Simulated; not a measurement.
## BSiNH7ClO2: molecular dynamics (part 3 of 4)

BSiNH7ClO2; RKS PBE/def2-SVP. It belongs to a series of runs on one base structure; here: dynamics from the highest image of the converged band.

Geometry of the input (Å):
```
B  -0.1407  -0.0215  0.4429
N  0.2479  0.0854  1.9319
H  -0.3359  -0.4547  2.5783
H  1.2389  -0.1171  2.1084
O  0.9361  -0.2900  -0.3907
H  0.6593  -0.4094  -1.3146
Cl -1.7433  -0.9128  0.1089
O  -0.5293  1.6337  0.4551
Si -1.9724  2.4070  -0.0354
H  -2.2143  2.0632  -1.4732
H  -3.1423  2.0152  0.8200
H  -1.7355  3.8832  0.1108
H  -0.1806  1.3799  1.5088
```

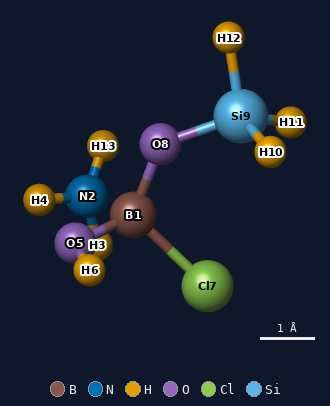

Figure 1. The geometry at step 74 of the log (ball-and-stick view, seen at a tilt; atoms are numbered from 1 in the order of the input).

Trajectory as extended XYZ, continued:
```
13
Properties=species:S:1:pos:R:3:forces:R:3 step=17 time_fs=8.5 energy=-26750.88172 temperature=195.4
B    -0.1526    0.0040    0.4386   -1.0522   1.0013   0.0132
N     0.2774    0.1312    1.9562    0.1448  -0.6511  -0.9906
H    -0.2560   -0.5822    2.4836    0.2364   0.5820   0.2777
H     1.2965   -0.0875    1.9187   -0.5230   0.2680   0.5176
O     0.9190   -0.3003   -0.3594    0.2106  -0.1626  -0.5946
H     0.5641   -0.4207   -1.2597    0.3433  -0.0720  -0.1239
Cl   -1.7534   -0.9253    0.0875    0.3220   0.1111   0.2478
O    -0.5416    1.6474    0.4529    0.5877  -0.9911  -0.2105
Si   -1.9491    2.3941   -0.0392   -1.3297   0.7192   0.5672
H    -2.3650    2.0488   -1.4544    0.2750   0.1288   0.1599
H    -3.1413    2.1059    0.8847    0.3125  -0.2384  -0.2884
H    -1.8178    3.8958    0.2283    0.2644  -0.3380  -0.4425
H    -0.1039    1.2360    1.6449    0.2082  -0.3573   0.8670
13
Properties=species:S:1:pos:R:3:forces:R:3 step=23 time_fs=11.5 energy=-26751.06403 temperature=323.7
B    -0.1711    0.0256    0.4405   -0.8675   1.4992  -0.8469
N     0.2872    0.1432    1.9524   -0.5669  -1.3815  -0.7088
H    -0.1874   -0.5649    2.5011   -0.5087   0.0945   0.7008
H     1.2691   -0.0585    1.9367    1.2482   0.2156   0.2347
O     0.9153   -0.3055   -0.3544    0.0592  -0.0786  -0.0413
H     0.5811   -0.4348   -1.2565    0.1976  -0.0735  -0.2437
Cl   -1.7557   -0.9293    0.0808    0.3385   0.1023   0.3709
O    -0.5401    1.6438    0.4511    0.2809  -1.2073  -0.5696
Si   -1.9456    2.3919   -0.0381   -1.3631   0.7146   0.5937
H    -2.3885    2.0519   -1.4647    0.2960   0.1917   0.3669
H    -3.1540    2.0863    0.9107    0.5978  -0.0770  -0.5276
H    -1.8006    3.9199    0.2165    0.1748  -0.6941  -0.4412
H    -0.0609    1.1395    1.7895    0.1132   0.6941   1.1118
13
Properties=species:S:1:pos:R:3:forces:R:3 step=29 time_fs=14.5 energy=-26751.48492 temperature=618.7
B    -0.1963    0.0592    0.4361   -0.3243   1.9266  -1.0080
N     0.2951    0.1457    1.9444    0.6717  -2.5192   0.2386
H    -0.1532   -0.5339    2.5709   -0.1540   0.1608   0.1662
H     1.3191   -0.0084    1.9758   -0.2126   0.3184   0.0212
O     0.9118   -0.3111   -0.3500   -0.2527   0.0042  -0.0041
H     0.6161   -0.4544   -1.2696    0.1534   0.0127   0.1627
Cl   -1.7572   -0.9331    0.0751    0.2573   0.1082   0.4333
O    -0.5371    1.6338    0.4464    0.0036  -1.2323  -0.7278
Si   -1.9461    2.3917   -0.0353   -0.6163   0.1501   0.3962
H    -2.3876    2.0704   -1.4470    0.1510   0.1060   0.0739
H    -3.1197    2.0593    0.8950    0.2368  -0.0343  -0.2380
H    -1.7680    3.8899    0.1681    0.1348  -0.2428  -0.2370
H    -0.0115    1.1076    2.0259   -0.0487   1.2415   0.7228
13
Properties=species:S:1:pos:R:3:forces:R:3 step=34 time_fs=17.0 energy=-26751.58417 temperature=688.6
B    -0.2195    0.0987    0.4263    0.2205   1.8241  -0.8539
N     0.3038    0.1375    1.9393    0.3172   0.6329   2.4221
H    -0.1365   -0.4995    2.6418    0.3261   0.0024  -0.5573
H     1.3579    0.0515    2.0103   -1.0448  -0.0541  -0.2033
O     0.9080   -0.3157   -0.3462   -0.3730   0.2052   0.3322
H     0.6548   -0.4706   -1.2735   -0.0138   0.0287   0.1261
Cl   -1.7579   -0.9360    0.0710    0.1728   0.1586   0.4534
O    -0.5346    1.6204    0.4394   -0.2327  -0.9691  -0.8641
Si   -1.9481    2.3920   -0.0319    0.2578  -0.4669   0.0422
H    -2.3766    2.0930   -1.4267   -0.0177  -0.0257  -0.3236
H    -3.0753    2.0340    0.8661   -0.3673  -0.0867   0.2701
H    -1.7317    3.8484    0.1116    0.1539   0.4622  -0.0010
H     0.0307    1.1446    2.2647    0.6011  -1.7115  -0.8430
13
Properties=species:S:1:pos:R:3:forces:R:3 step=40 time_fs=20.0 energy=-26751.47414 temperature=611.5
B    -0.2455    0.1588    0.4083    0.8181   0.7450  -0.7153
N     0.3158    0.1309    1.9469   -0.4959   1.6700   3.3336
H    -0.0943   -0.4649    2.6862    0.2000  -0.9150  -0.5528
H     1.3383    0.1159    2.0352    0.3421  -0.6429  -0.3839
O     0.9016   -0.3201   -0.3397   -0.4431   0.5374   0.8290
H     0.6991   -0.4882   -1.2709   -0.2127   0.0122  -0.0925
Cl   -1.7584   -0.9391    0.0672    0.1125   0.2782   0.4689
O    -0.5327    1.5997    0.4267   -0.5376  -0.1922  -1.0075
Si   -1.9497    2.3910   -0.0279    0.7504  -0.6301  -0.3510
H    -2.3647    2.1179   -1.4269   -0.0956  -0.1163  -0.3900
H    -3.0510    1.9972    0.8531   -0.6254  -0.0387   0.5226
H    -1.6763    3.8337    0.0444    0.0981   0.6158   0.2029
H     0.1209    1.0721    2.4825    0.0891  -1.3233  -1.8640
13
Properties=species:S:1:pos:R:3:forces:R:3 step=46 time_fs=23.0 energy=-26751.35676 temperature=529.4
B    -0.2649    0.2240    0.3846    1.4418  -1.6718  -0.4103
N     0.3255    0.1322    1.9731    0.2144  -1.4329   0.9020
H    -0.0355   -0.5078    2.6847    0.0063  -1.4555  -0.4074
H     1.3421    0.1267    2.0264    0.8100  -0.9251  -0.5942
O     0.8927   -0.3217   -0.3292   -0.5312   0.7555   0.5885
H     0.7265   -0.5037   -1.2712   -0.2312   0.0911   0.2264
Cl   -1.7587   -0.9415    0.0646    0.0798   0.4426   0.4543
O    -0.5339    1.5785    0.4086   -0.8739   1.5637  -0.9735
Si   -1.9493    2.3883   -0.0249    0.2280  -0.1045  -0.5295
H    -2.3598    2.1336   -1.4565   -0.0062  -0.1013   0.0934
H    -3.0737    1.9592    0.8795    0.0003   0.2669   0.0631
H    -1.6138    3.8647   -0.0059   -0.1309  -0.1650   0.3276
H     0.2137    0.9156    2.5643   -1.0071   2.7363   0.2597
13
Properties=species:S:1:pos:R:3:forces:R:3 step=51 time_fs=25.5 energy=-26751.40390 temperature=561.3
B    -0.2724    0.2688    0.3624    1.8210  -4.0142  -0.0462
N     0.3344    0.1288    2.0012    1.2155  -1.4985   1.3352
H     0.0163   -0.6290    2.6531    0.2116  -0.1076  -0.8983
H     1.3893    0.0789    1.9826   -0.8119  -0.4833  -0.4502
O     0.8832   -0.3199   -0.3178   -0.4118   0.8948   0.5013
H     0.7341   -0.5115   -1.2599   -0.2403   0.0760   0.1703
Cl   -1.7587   -0.9427    0.0632    0.0565   0.5473   0.4155
O    -0.5383    1.5670    0.3895   -1.0572   3.3077  -0.8413
Si   -1.9483    2.3857   -0.0236   -0.3115   0.2956  -0.6191
H    -2.3567    2.1399   -1.4775    0.0453  -0.0801   0.4176
H    -3.0957    1.9435    0.9079    0.4667   0.4575  -0.2978
H    -1.5693    3.8841   -0.0269   -0.2940  -0.6185   0.3860
H     0.2356    0.9201    2.6258   -0.6900   1.2233  -0.0729
13
Properties=species:S:1:pos:R:3:forces:R:3 step=57 time_fs=28.5 energy=-26751.38166 temperature=546.9
B    -0.2685    0.2932    0.3356    1.4996  -4.8099   0.5771
N     0.3512    0.1171    2.0424    0.6145  -0.0834   1.3539
H     0.0914   -0.7776    2.5508   -0.1196   1.1280  -0.4155
H     1.3893   -0.0110    1.8983   -0.8058   0.3761   0.0017
O     0.8699   -0.3134   -0.3016    0.0314   0.8617   0.3998
H     0.7244   -0.5159   -1.2361   -0.2068  -0.0306  -0.1365
Cl   -1.7587   -0.9430    0.0625    0.0564   0.5902   0.3553
O    -0.5487    1.5693    0.3626   -0.6396   3.5649  -0.5455
Si   -1.9480    2.3834   -0.0239   -0.6446   0.5097  -0.6561
H    -2.3502    2.1409   -1.4718   -0.0338  -0.0914   0.3226
H    -3.0875    1.9596    0.9201    0.4371   0.4199  -0.2940
H    -1.5386    3.8620   -0.0220   -0.3264  -0.4285   0.3684
H     0.2132    0.9992    2.6829    0.1376  -2.0068  -1.3312
13
Properties=species:S:1:pos:R:3:forces:R:3 step=63 time_fs=31.5 energy=-26751.44426 temperature=589.3
B    -0.2534    0.2812    0.3136   -0.1279  -2.4620   1.3164
N     0.3716    0.1038    2.0905   -0.1541  -1.4149  -1.8483
H     0.1527   -0.8444    2.4181   -0.9024   0.3904   0.7689
H     1.3335   -0.0715    1.8101    0.8268   0.8688   0.0209
O     0.8570   -0.3024   -0.2837    0.8634   0.3007  -0.5474
H     0.6981   -0.5218   -1.2188   -0.0298  -0.0301   0.1255
Cl   -1.7584   -0.9418    0.0626    0.1127   0.5592   0.3098
O    -0.5621    1.5897    0.3327    0.6718   1.0995  -0.1617
Si   -1.9496    2.3826   -0.0261   -0.6912   0.5085  -0.7015
H    -2.3475    2.1339   -1.4416   -0.2316  -0.1206  -0.1860
H    -3.0462    2.0101    0.9104   -0.1962   0.1283   0.1756
H    -1.5348    3.8079    0.0140   -0.1824   0.4106   0.2593
H     0.1965    0.9399    2.6463    0.0408  -0.2383   0.4685
13
Properties=species:S:1:pos:R:3:forces:R:3 step=69 time_fs=34.5 energy=-26751.23064 temperature=440.6
B    -0.2396    0.2498    0.3021   -2.1504   0.4638   2.0001
N     0.3924    0.0807    2.1271    0.7169  -2.6019  -3.8716
H     0.1423   -0.8755    2.3443   -0.8727  -0.1316   1.0509
H     1.3298   -0.0597    1.7283    0.3486   0.9140   0.5467
O     0.8489   -0.2899   -0.2687    2.0088  -0.3949  -1.2849
H     0.6690   -0.5311   -1.1940    0.1220  -0.1081   0.0263
Cl   -1.7579   -0.9392    0.0636    0.1896   0.4900   0.2944
O    -0.5718    1.6160    0.3019    1.9652  -1.5194   0.2000
Si   -1.9534    2.3835   -0.0305   -0.8536   0.7291  -0.7602
H    -2.3641    2.1171   -1.4254   -0.3383  -0.0719  -0.4288
H    -3.0209    2.0717    0.9152   -0.6697  -0.1364   0.5169
H    -1.5470    3.7864    0.0719   -0.1011   0.8508   0.0825
H     0.1771    0.8729    2.6534   -0.3652   1.5164   1.6277
13
Properties=species:S:1:pos:R:3:forces:R:3 step=74 time_fs=37.0 energy=-26751.25740 temperature=459.2
B    -0.2402    0.2250    0.3044   -2.7740   1.7502   2.1800
N     0.4121    0.0506    2.1410   -0.5913   0.6469  -1.4804
H     0.0794   -0.9037    2.3487    0.0220   0.5221   0.6014
H     1.3529    0.0074    1.6936   -0.2813   0.3183   1.0318
O     0.8501   -0.2808   -0.2611    2.4013  -0.6307  -1.3555
H     0.6519   -0.5456   -1.1716    0.1743  -0.1945  -0.2379
Cl   -1.7572   -0.9362    0.0649    0.2045   0.4212   0.3030
O    -0.5723    1.6325    0.2769    2.2855  -2.5493   0.3994
Si   -1.9586    2.3859   -0.0360   -1.2948   1.2294  -0.5020
H    -2.3991    2.0985   -1.4372   -0.2382   0.0632  -0.1114
H    -3.0389    2.1159    0.9492   -0.3200  -0.1627   0.1719
H    -1.5650    3.8192    0.1260   -0.2136   0.3125  -0.1358
H     0.1449    0.8914    2.7482    0.6255  -1.7267  -0.8644
13
Properties=species:S:1:pos:R:3:forces:R:3 step=80 time_fs=40.0 energy=-26751.33163 temperature=510.9
B    -0.2600    0.2076    0.3224   -1.5630   1.8514   1.3487
N     0.4319    0.0173    2.1491   -1.9243   1.0411  -0.6480
H     0.0097   -0.8993    2.3984    0.9289   0.4129   0.0111
H     1.3655    0.1082    1.7282    0.1360  -0.5502   0.7249
O     0.8628   -0.2729   -0.2587    1.4277  -0.4859  -1.0957
H     0.6455   -0.5769   -1.1592    0.2280  -0.0703   0.0482
Cl   -1.7558   -0.9316    0.0672    0.1354   0.3365   0.3593
O    -0.5619    1.6399    0.2490    1.6573  -2.5883   0.5326
Si   -1.9686    2.3924   -0.0438   -1.5451   1.5329   0.0565
H    -2.4583    2.0819   -1.4572   -0.0138   0.2134   0.3704
H    -3.0814    2.1564    0.9997    0.3401  -0.1569  -0.4320
H    -1.6035    3.8785    0.1788   -0.2832  -0.4855  -0.3940
H     0.1497    0.7993    2.8053    0.4760  -1.0512  -0.8821
13
Properties=species:S:1:pos:R:3:forces:R:3 step=86 time_fs=43.0 energy=-26751.27770 temperature=474.6
B    -0.2919    0.2047    0.3511    0.6001   1.2409   0.0843
N     0.4413   -0.0109    2.1509   -1.1105  -0.2422  -2.8814
H     0.0118   -0.8722    2.4530    0.8177  -1.2181  -0.0742
H     1.3893    0.1646    1.8241    0.4890  -1.0148   0.2443
O     0.8830   -0.2676   -0.2620   -0.0019  -0.0864  -0.1829
H     0.6576   -0.6146   -1.1448    0.1345   0.0018   0.1035
Cl   -1.7542   -0.9262    0.0703   -0.0159   0.2375   0.4333
O    -0.5428    1.6337    0.2239    0.3862  -1.8207   0.5929
Si   -1.9831    2.4034   -0.0514   -0.9864   1.0769   0.4940
H    -2.5195    2.0827   -1.4487    0.1133   0.2317   0.4075
H    -3.0982    2.1827    1.0165    0.5200  -0.2284  -0.5550
H    -1.6649    3.9011    0.1989   -0.1268  -0.6035  -0.4928
H     0.1840    0.6448    2.8136   -0.8192   2.4254   1.8264
13
Properties=species:S:1:pos:R:3:forces:R:3 step=91 time_fs=45.5 energy=-26751.44276 temperature=588.5
B    -0.3156    0.2100    0.3760    2.0932   0.5847  -0.6795
N     0.4428   -0.0336    2.1416   -1.6196   1.8364  -0.2516
H     0.0699   -0.9140    2.4931    0.8856  -0.8484  -0.2150
H     1.4361    0.1481    1.9233   -0.1332  -1.0095   0.1508
O     0.9003   -0.2636   -0.2656   -0.7238   0.2055   0.6200
H     0.6766   -0.6467   -1.1271   -0.0273  -0.0637  -0.1222
Cl   -1.7528   -0.9212    0.0738   -0.1571   0.1451   0.4805
O    -0.5250    1.6208    0.2055   -0.7162  -0.8491   0.5994
Si   -1.9975    2.4151   -0.0568   -0.0401   0.1894   0.6139
H    -2.5640    2.0982   -1.4163    0.0764   0.1314   0.0429
H    -3.0804    2.1897    0.9962    0.2259  -0.3307  -0.2009
H    -1.7245    3.8829    0.1842    0.1268  -0.0821  -0.4107
H     0.1759    0.6301    2.8995    0.0091   0.0910  -0.6275
13
Properties=species:S:1:pos:R:3:forces:R:3 step=97 time_fs=48.5 energy=-26751.33512 temperature=514.1
B    -0.3286    0.2203    0.4008    3.0109  -0.2756  -1.3407
N     0.4360   -0.0522    2.1294   -1.0493   0.8142   1.9318
H     0.2067   -1.0144    2.5198    0.4550   0.9733  -0.6841
H     1.4781    0.0540    2.0510   -0.7963  -0.3256  -0.2884
O     0.9175   -0.2579   -0.2672   -1.1287   0.1496   0.7457
H     0.6976   -0.6887   -1.1120   -0.0863   0.0702   0.1155
Cl   -1.7515   -0.9149    0.0790   -0.2342   0.0829   0.5291
O    -0.5074    1.6015    0.1863   -1.6849   0.3864   0.6022
Si   -2.0147    2.4294   -0.0615    1.1491  -0.9466   0.4201
H    -2.6123    2.1260   -1.3772   -0.0276  -0.0422  -0.4746
H    -3.0450    2.1715    0.9605   -0.3499  -0.4343   0.4791
H    -1.7846    3.8600    0.1356    0.4024   0.7476  -0.2021
H     0.1647    0.6223    2.9565    0.3397  -1.2000  -1.8337
13
Properties=species:S:1:pos:R:3:forces:R:3 step=103 time_fs=51.5 energy=-26751.20930 temperature=424.6
B    -0.3180    0.2285    0.4149    3.0332  -1.0066  -1.6922
N     0.4232   -0.0664    2.1268    0.7047  -1.7304  -0.4746
H     0.3743   -1.0492    2.4937   -1.0403   0.4719  -0.3798
H     1.4623   -0.0647    2.1521   -0.0677   0.8308  -0.9520
O     0.9288   -0.2514   -0.2647   -1.1006   0.0273   0.7292
H     0.7112   -0.7252   -1.0885   -0.1249   0.1447   0.1861
Cl   -1.7507   -0.9084    0.0855   -0.1680   0.0809   0.5590
O    -0.4987    1.5841    0.1704   -2.1526   1.3856   0.5894
Si   -2.0286    2.4411   -0.0649    1.4671  -1.1892   0.2878
H    -2.6614    2.1511   -1.3743    0.0740  -0.0949  -0.3895
H    -3.0350    2.1178    0.9611   -0.3013  -0.2766   0.5118
H    -1.8123    3.8928    0.0690    0.3923   0.4609  -0.0617
H     0.1731    0.5349    2.8847   -0.7159   0.8956   1.0866
13
Properties=species:S:1:pos:R:3:forces:R:3 step=109 time_fs=54.5 energy=-26751.09111 temperature=342.2
B    -0.2835    0.2290    0.4158    2.2119  -1.0964  -1.5315
N     0.4139   -0.0890    2.1222    0.6112  -0.2772  -0.7234
H     0.4581   -1.0534    2.4377   -1.7949  -1.0886   0.2277
H     1.4413   -0.1146    2.1758    0.6225   1.5418  -1.0111
O     0.9343   -0.2446   -0.2582   -0.6364   0.0266   0.7833
H     0.7138   -0.7514   -1.0524   -0.1760  -0.0256  -0.1291
Cl   -1.7504   -0.9017    0.0933    0.0031   0.0735   0.5438
O    -0.5015    1.5741    0.1577   -2.1546   1.7839   0.5606
Si   -2.0382    2.4492   -0.0673    1.0486  -0.9692   0.3344
H    -2.7031    2.1689   -1.4017    0.3117  -0.0428   0.1368
H    -3.0468    2.0424    1.0007    0.2818   0.1624  -0.1188
H    -1.8076    3.9601   -0.0030    0.1963  -0.5210   0.0790
H     0.1282    0.5059    2.8839   -0.5252   0.4326   0.8482
13
Properties=species:S:1:pos:R:3:forces:R:3 step=114 time_fs=57.0 energy=-26751.26823 temperature=466.8
B    -0.2412    0.2230    0.4073    0.7817  -0.4559  -0.9537
N     0.4092   -0.1104    2.1152    0.0883   0.8978   1.4359
H     0.4169   -1.1096    2.3998   -1.2350   0.1095  -0.0618
H     1.4548   -0.0621    2.1309   -0.3963   1.0368  -0.5623
O     0.9362   -0.2390   -0.2497    0.0179  -0.3461   0.1406
H     0.7054   -0.7729   -1.0275   -0.0571   0.0658  -0.0081
Cl   -1.7501   -0.8960    0.1009    0.1735   0.0261   0.4893
O    -0.5127    1.5728    0.1494   -1.8139   1.5409   0.5509
Si   -2.0436    2.4536   -0.0686    0.9026  -1.0310   0.3102
H    -2.7188    2.1805   -1.4185    0.3725  -0.0305   0.3809
H    -3.0417    1.9882    1.0294    0.5015   0.4572  -0.4479
H    -1.7897    3.9879   -0.0581    0.0693  -0.8712   0.2239
H     0.0563    0.5141    2.9409    0.5948  -1.3994  -1.4978
13
Properties=species:S:1:pos:R:3:forces:R:3 step=120 time_fs=60.0 energy=-26751.50114 temperature=629.4
B    -0.1860    0.2132    0.3906   -1.6712   0.8849   0.1154
N     0.4041   -0.1319    2.1135   -0.0591   0.0583   0.1889
H     0.2797   -1.1622    2.3476    0.1458   1.2670  -0.4151
H     1.4383    0.0732    2.0367   -0.9978  -0.2820   0.1411
O     0.9390   -0.2343   -0.2392    1.2565  -0.9280  -0.8783
H     0.6918   -0.7929   -0.9979    0.1121   0.1327   0.0285
Cl   -1.7493   -0.8891    0.1110    0.3640  -0.0725   0.3982
O    -0.5348    1.5787    0.1423   -1.0162   0.7521   0.5681
Si   -2.0474    2.4559   -0.0693    1.1589  -1.3836   0.2069
H    -2.7101    2.1913   -1.4112    0.1874  -0.0978   0.2038
H    -2.9991    1.9586    1.0312    0.2349   0.5281  -0.2975
H    -1.7626    3.9573   -0.1062    0.0382  -0.4590   0.3521
H     0.0097    0.4298    2.9083    0.2464  -0.4002  -0.6123
13
Properties=species:S:1:pos:R:3:forces:R:3 step=126 time_fs=63.0 energy=-26751.20804 temperature=425.1
B    -0.1441    0.2104    0.3747   -3.8173   2.0110   0.9266
N     0.3989   -0.1528    2.1115   -0.3940   0.3241  -2.6035
H     0.1499   -1.1291    2.2629    0.8484  -0.5588  -0.3250
H     1.3510    0.1900    1.9517    0.3767  -0.8595   0.4561
O     0.9486   -0.2343   -0.2332    2.3413  -1.0808  -1.3236
H     0.6867   -0.8044   -0.9694    0.1403  -0.1060  -0.3262
Cl   -1.7477   -0.8823    0.1222    0.5006  -0.1618   0.3094
O    -0.5624    1.5885    0.1382    0.0553  -0.1936   0.6072
Si   -2.0476    2.4539   -0.0694    1.5407  -1.7278  -0.0424
H    -2.6862    2.1935   -1.3885   -0.1344  -0.1975  -0.2569
H    -2.9393    1.9722    1.0111   -0.4307   0.2988   0.3426
H    -1.7311    3.8916   -0.1247    0.1299   0.5242   0.3650
H    -0.0289    0.3256    2.8440   -1.1569   1.7277   1.8707
```

Time and hardware: the PBE/def2-SVP dynamics run behind this (13 atoms in its input) took 2.5 min of wall time on 4 threads of Intel Xeon 6975P-C (Granite Rapids), with a peak memory of 0.19 GiB. Launch command: `dft run input.yaml --threads 4 --pin off --max-ram 5120MiB --backend cpu --events-out ev --progress --plain --runs-dir out`. The host was shared, so the time is rough. The program was a development build.
